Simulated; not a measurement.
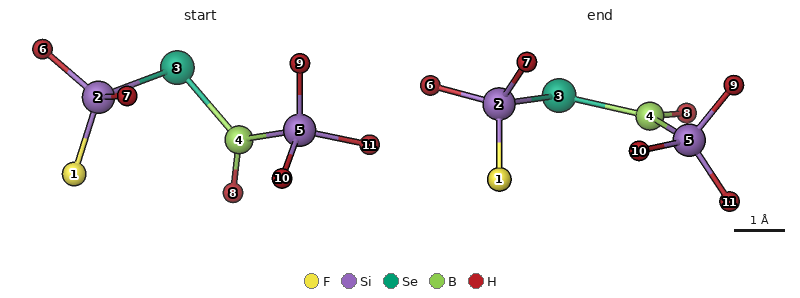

The structure of BSi2H6SeF before (left) and after (right) a relaxation, at one scale.

The picture is a ball-and-stick view, seen from a free direction.

The run was meant to prepare an end point of a later path (torsion) calculation, from a guessed geometry; whether the relaxed structure still is that end point isn't judged here.

Computed with an electronic-structure code, RHF/def2-SVP.

Input
```yaml
crystal:
  periodic: [false, false, false]
  atoms:
    - { symbol: F, position_ang: [-2.479, 0.7508, -1.166] }
    - { symbol: Si, position_ang: [-1.2621, 1.6754, -0.5044] }
    - { symbol: Se, position_ang: [0.6773, 1.0468, -1.4814] }
    - { symbol: B, position_ang: [0.5495, -0.8204, -0.7848] }
    - { symbol: Si, position_ang: [1.192, -1.3317, 0.9353] }
    - { symbol: H, position_ang: [-1.4797, 3.1281, -0.743] }
    - { symbol: H, position_ang: [-1.1733, 1.4289, 0.9481] }
    - { symbol: H, position_ang: [-0.0638, -1.6129, -1.4378] }
    - { symbol: H, position_ang: [1.8789, -0.24893, 1.63141] }
    - { symbol: H, position_ang: [0.05468, -1.79464, 1.74762] }
    - { symbol: H, position_ang: [2.1745, -2.46854, 0.81765] }
basis:
  gaussian: { orbitals: def2-SVP }
hamiltonian:
  xc: hf
relax:
  f_tol: 0.015
  max_steps: 40
```

Command:
```bash
dft run input.yaml --threads 2 --pin off --max-ram 3072MiB --backend cpu --events-out ev --progress --plain --runs-dir out
```

Describe what moved and what it gained.

The relaxation stopped without meeting its thresholds, so the last structure isn't shown to be converged. It used up its limit of 40 steps. The largest move after the best rigid fit is that of H8, 2.08 Å. Largest moves by element: H 2.08 Å, F 1.20 Å, Se 0.72 Å, B 0.62 Å, Si 0.29 Å. Among the contacts that change: B4–Si5 1.906 → 2.041 Å, F1–Si2 1.665 → 1.609 Å, Se3–B4 1.997 → 1.942 Å, Si5–H9 1.459 → 1.488 Å. Among the angles between lasting bonds that change: Si2–Se3–B4 93.1° → 105.0°, Se3–B4–Si5 123.0° → 130.6°, Se3–B4–H8 117.5° → 111.3°. Among other motions, groups turn about B4–Si5 by about 110°, Se3–B4 by about 90°. After 35 accepted moves (39 points after the start) the energy has fallen by 18.6 kcal/mol. The largest force component goes from 1.9 to 0.048 eV/Å. The line search rejected the trial steps at points 11, 16, 35, 38 of the run, counted from 0.

Run time: the run behind this (11 atoms in its input) lasted 91 s of wall time on 2 threads of Arm Neoverse V2, with a peak memory of 0.31 GiB. The host was shared, so the time is rough. The program was a development build.
